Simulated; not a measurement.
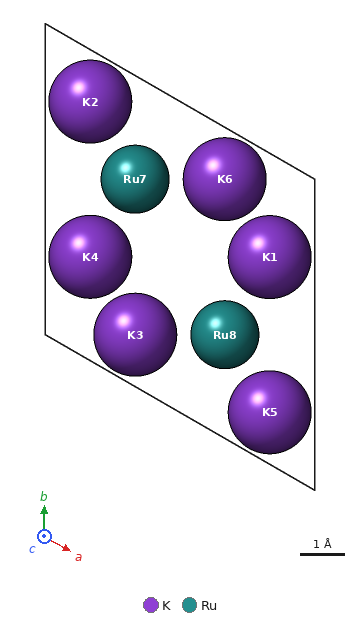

**Figure 1.** The structure (spheres-only view of the cell of the calculation, along the c axis; atoms are numbered from 1 in the order of the input).

# Single-point calculation of K3Ru

The run: single-point calculation of K3Ru (P6₃/mmc, 8 atoms in the cell). Method and program: DFT PBE, scalar-relativistic, plane waves, PAW, no spin polarisation.

The structure was made by swapping elements on the sites of another compound; it need not be a known phase. It belongs to a series of runs on one base structure; here: Ni3Sn (D0_19) type (P6_3/mmc, No. 194). Figures and captions count atoms from 1; the log counts them from 0 in places.

**Input file**
```yaml
crystal:
  lattice:
    - [7.1050956507, 0.0, 0.0]
    - [-3.5525478253, 6.1531933298, 0.0]
    - [0.0, 0.0, 5.7029355213]
  atoms:
    - { symbol: K, position: [0.833, 0.666, 0.25] }
    - { symbol: K, position: [0.167, 0.833, 0.75] }
    - { symbol: K, position: [0.334, 0.167, 0.25] }
    - { symbol: K, position: [0.167, 0.334, 0.75] }
    - { symbol: K, position: [0.833, 0.167, 0.25] }
    - { symbol: K, position: [0.666, 0.833, 0.75] }
    - { symbol: Ru, position: [0.3333333333, 0.6666666667, 0.25] }
    - { symbol: Ru, position: [0.6666666667, 0.3333333333, 0.75] }
basis:
  ecutwfc: 420
kpoints:
  mp_grid: { grid: [3, 3, 4] }
hamiltonian:
  xc: pbe
scf:
  occupations: { method: gaussian, width: 0.1 }
  lower_state_search: "off"
output:
  forces: true
  stress: true
  eigenvalues: true
```

Run as:
```bash
dft run input.yaml --threads 1 --pin off --max-ram 2560MiB --backend cpu --events-out ev --progress --plain --runs-dir out
```

**The program's output**
```
Engine: dft, aarch64-unknown-linux-gnu
Pseudopotentials: kind: paw
Pseudopotential: K, paw, valence charge 9, recommended cutoff 420 eV (normal), K.paw
Pseudopotential: Ru, paw, valence charge 16, recommended cutoff 420 eV (normal), Ru.paw
Functional definition: PBE
  parameter kappa = 0.804
  parameter beta = 0.06672455060314922
  exchange = pbe_x(kappa = kappa, mu = beta*pi^2/3)
  correlation = pbe_c(beta = beta)
Crystal: 8 atoms, lattice volume = 249.327 Å³
Basis set: ecut = 420 eV, 4885 PW (Γ), exchange–correlation on 96×96×80 points (8 copies of the dense FFT grid, shifted against one another)
Bands: 52, of which v1, the nominal top of the filled ones, is band 43 counted from 1 (42 counted from 0)
Symmetry: 24 space group operations
Space group: P63/mmc (ITA 194), of the structure as read, at distance tolerance 6.3e-5 Å
k-points: 9 of 36
Non-local potential: K, projectors of the file, l = 0: 3, l = 1: 2, l = 2: 2
Non-local potential: Ru, projectors of the file, l = 0: 3, l = 1: 2, l = 2: 2, l = 3: 1
PAW form: soft (Blöchl's): semilocal exchange-correlation on the pseudo side does not see the compensation charge
PAW one-centre angular grid: K, 110 points (default); XC on 64 Gauss nodes
PAW one-centre angular grid: Ru, 590 points (default); XC on 64 Gauss nodes
Initial density: superposition of atomic densities (neutral atoms: chi_scale 0, normalization atom), corrected by the library's trained network
Initial wavefunctions: pseudopotential atomic-orbital guess
Functional: x = pbe(κ = 0.804, μ = 0.2195149727645171), c = pbe(β = 0.06672455060314922)
SCF iter   1: F=—  HF=-20974.008399 eV  |F-HF|=—  |Δ(HF+E_count)|=         —  Δρ=4.38e-3  dr2=4.03e-2  ethr=1.77e-3  ⟨swp⟩=8.1  Hψ=1836  notcnv=0
preconditioner: auto → Kerker (q_TF=auto, 2.285 Å⁻¹)  [metal: Δε(μ)=0.015 eV  Ē_g=10.850 eV  σ=0.100 eV  W_gap=0.08  n_scr=46 (ndim 8)  ℏωp=17.9 eV  f_vac=0.000  D(μ)=29.28/eV (n_scr^D=416)]
SCF iter   2: F=—  HF=-20974.009601 eV  |F-HF|=—  |Δ(HF+E_count)|=   1.20e-3  Δρ=2.34e-3  dr2=1.23e-2  ethr=4.68e-5  ⟨swp⟩=1.9  Hψ=553  notcnv=0
SCF iter   3: F=—  HF=-20974.009083 eV  |F-HF|=—  |Δ(HF+E_count)|=   5.18e-4  Δρ=1.21e-3  dr2=8.32e-3  ethr=1.43e-5  ⟨swp⟩=2.2  Hψ=676  notcnv=0
SCF iter   4: F=—  HF=-20974.008818 eV  |F-HF|=—  |Δ(HF+E_count)|=   2.65e-4  Δρ=6.01e-4  dr2=2.95e-3  ethr=9.67e-6  ⟨swp⟩=1.0  Hψ=449  notcnv=0
SCF iter   5: F=—  HF=-20974.008809 eV  |F-HF|=—  |Δ(HF+E_count)|=   8.68e-6  Δρ=8.15e-4  dr2=9.00e-4  ethr=3.43e-6  ⟨swp⟩=1.6  Hψ=464  notcnv=0
SCF iter   6: F=—  HF=-20974.008699 eV  |F-HF|=—  |Δ(HF+E_count)|=   1.10e-4  Δρ=8.64e-5  dr2=2.87e-5  ethr=1.05e-6  ⟨swp⟩=1.6  Hψ=467  notcnv=0
SCF iter   7: F=—  HF=-20974.008881 eV  |F-HF|=—  |Δ(HF+E_count)|=   1.82e-4  Δρ=2.92e-5  dr2=5.29e-6  ethr=3.33e-8  ⟨swp⟩=2.0  Hψ=617  notcnv=0
SCF iter   8: F=—  HF=-20974.008880 eV  |F-HF|=—  |Δ(HF+E_count)|=   2.16e-7  Δρ=7.40e-6  dr2=2.40e-7  ethr=6.15e-9  ⟨swp⟩=2.1  Hψ=618  notcnv=0
SCF iter   9: F=-20974.008880 eV  HF=-20974.008880 eV  |F-HF|=4.65e-8  |Δ(HF+E_count)|=   1.49e-8  Δρ=3.88e-6  dr2=7.84e-8  ethr=1.16e-10  ⟨swp⟩=8.9  Hψ=1730  notcnv=0
SCF 1 converged in 9 iterations: F = -20974.008880 eV  dr2 = 7.84e-8
  greatest PAW one-centre occupation: 1.000 electrons in one spin orbital (limit 2), on the Ru atom at site 7 (counted from 0), in its partial waves of l = 0
```

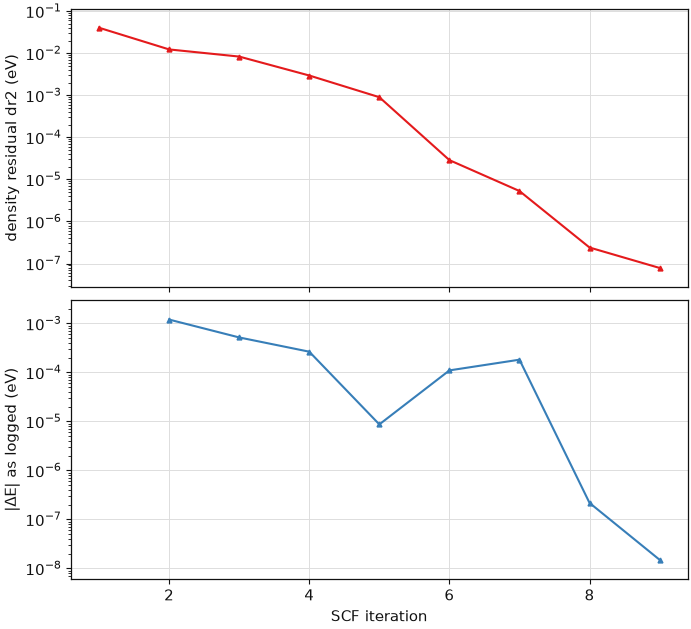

**Figure 2.** Convergence of the self-consistent field: density residual dr2 and size of the energy change against the SCF iteration. The residual falls at every step.

```
SCF converged after 9 iterations
Free energy (F): -20974.008880 eV
Harris-Foulkes:  -20974.008880 eV  (|F-HF|=4.65e-8)
Internal energy: -20973.860990 eV  (E = F + TS)
E sigma→0 (E₀):  -20973.934935 eV
Entropy (-TS):   -0.147890 eV (-18.486 meV/atom)
Fermi energy:    6.671475 eV
--- Per-component energies (eV) ---
  E_band       = -1115.268906
  E_kinetic    = 2562.016684
  E_local      = -7966.669294  (includes V_loc(G=0)·N_el)
  E_nonlocal   = 778.083026
  E_hartree    = 2798.462913
  E_xc         = -1185.765461
  E_vxc        = -1458.990645  (∫ρ·V_xc dr)
  E_paw        = -11618.813180  (= ΣΔE_a)
  E_vpaw       = -626.615162  (= ΣTr[D̂ρ^β])
  E_aug_tail   = -0.000380  (compensation charges beyond the density's cutoff)
  E_ewald      = -6341.175299
  E_smearing   = -0.147890  (= −TS)
  E_closure    = -0.000000  (closes the sum)
  Σ components = -20974.008880   (vs F -20974.008880, Δ=0.00e0)
--- Forces (eV/Å), atoms counted from 1 ---
  atom   1  K     -0.00000000    -0.74944008    -0.00000000
  atom   2  K      0.64903415    -0.37472004    -0.00000000
  atom   3  K      0.64903415     0.37472004     0.00000000
  atom   4  K      0.00000000     0.74944008     0.00000000
  atom   5  K     -0.64903415     0.37472004     0.00000000
  atom   6  K     -0.64903415    -0.37472004    -0.00000000
  atom   7  Ru    -0.00000000     0.00000000    -0.00000000
  atom   8  Ru     0.00000000    -0.00000000     0.00000000
  max |Σ_I F_I| component: 3.32e-16 eV/Å
--- Stress (GPa, compression-positive) ---
        2.595931       0.000000       0.000000
        0.000000       2.595931       0.000000
        0.000000       0.000000       3.259479
  P = ⅓ Tr σ = 2.8171 GPa (28.171 kbar)
--- Band table (eV; the first three rows and the last of 9) ---
  k-point 0: bands = ["-64.0701", "-64.0701", "-34.1252", "-34.1250", "-34.1157", "-34.1157", "-34.1156", "-34.1156", "-24.6456", "-24.5522", "-24.5522", "-24.5436", "-24.5035", "-24.5035", "-8.6435", "-8.4813", "-8.4543", "-8.2212", "-8.2212", "-8.2190", "-8.2190", "-8.2068", "-8.2068", "-7.9516", "-7.9213", "-7.9213", "-7.8957", "-7.8957", "-7.8482", "-7.8482", "-7.8341", "-7.7407", "3.8272", "6.0944", "6.2706", "6.2706", "6.2714", "6.2714", "6.2823", "6.2927", "6.2927", "6.4454", "6.7232", "6.7232", "7.4565", "8.1600", "8.4745", "8.4745", "8.7800", "8.7800", "9.1123", "9.3358"]
  k-point 1: bands = ["-64.0701", "-64.0701", "-34.1252", "-34.1251", "-34.1157", "-34.1157", "-34.1156", "-34.1156", "-24.6307", "-24.5586", "-24.5451", "-24.5451", "-24.5106", "-24.5106", "-8.6283", "-8.5462", "-8.3430", "-8.3430", "-8.3276", "-8.2700", "-8.2700", "-8.0474", "-8.0474", "-7.9391", "-7.9391", "-7.9228", "-7.9215", "-7.8905", "-7.8905", "-7.8173", "-7.8173", "-7.7724", "4.1993", "5.8989", "6.0734", "6.0734", "6.2396", "6.2396", "6.2632", "6.5132", "6.5346", "6.5346", "6.6555", "6.6555", "7.2055", "7.8946", "8.6249", "8.7513", "8.7513", "9.0911", "9.0911", "10.0297"]
  k-point 2: bands = ["-64.0701", "-64.0701", "-34.1251", "-34.1251", "-34.1156", "-34.1156", "-34.1156", "-34.1156", "-24.5947", "-24.5947", "-24.5279", "-24.5279", "-24.5279", "-24.5279", "-8.5927", "-8.5927", "-8.3537", "-8.3537", "-8.3537", "-8.3537", "-8.1256", "-8.1256", "-7.9548", "-7.9548", "-7.9548", "-7.9548", "-7.8477", "-7.8477", "-7.8425", "-7.8425", "-7.8425", "-7.8425", "5.1151", "5.1151", "6.1002", "6.1002", "6.1002", "6.1002", "6.4398", "6.4398", "6.6243", "6.6243", "6.6243", "6.6243", "7.1234", "7.1234", "9.4057", "9.4057", "9.4057", "9.4057", "9.4361", "9.4361"]
  k-point 8: bands = ["-64.0701", "-64.0701", "-34.1251", "-34.1251", "-34.1156", "-34.1156", "-34.1156", "-34.1156", "-24.5635", "-24.5635", "-24.5593", "-24.5593", "-24.5279", "-24.5279", "-8.3924", "-8.3924", "-8.3451", "-8.3451", "-8.3306", "-8.3306", "-8.1460", "-8.1460", "-8.0541", "-8.0541", "-8.0029", "-8.0029", "-7.9394", "-7.9394", "-7.8769", "-7.8769", "-7.8161", "-7.8161", "5.7752", "5.7752", "6.2067", "6.2067", "6.4362", "6.4362", "6.4847", "6.4847", "6.5636", "6.5636", "6.6735", "6.6735", "7.1839", "7.1839", "7.4042", "7.4042", "8.8375", "8.8375", "9.6428", "9.6428"]
```

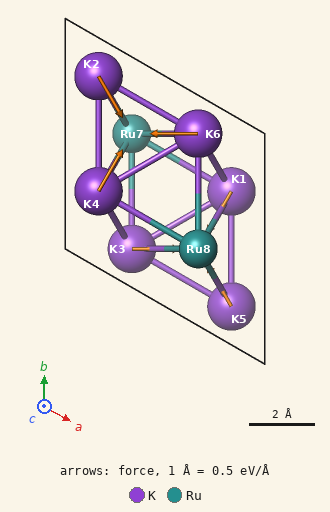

**Figure 3.** Forces on the atoms as orange arrows (ball-and-stick view of the cell of the calculation, along the c axis; atoms are numbered from 1 in the order of the input). The largest act on all 6 K atoms (0.75 eV/Å). The geometry is not a stationary point of this energy.

**Key numbers**

| quantity | value |
| --- | --- |
| outcome | converged |
| space group (tolerance 0.01 Å) | P6₃/mmc (194) |
| electrons treated | 86 |
| free energy | −20974.0089 eV |
| Fermi energy | 6.671 eV |
| gap on the k-point mesh | none (metallic) |
| pressure | 2.82 GPa |
| largest force (length of the vector) | 0.749 eV/Å |
| hardware | 1 thread of Arm Neoverse V1, 24 GiB of memory available, shared host |
| wall time | 6.6 s |
| peak memory | 0.47 GiB |
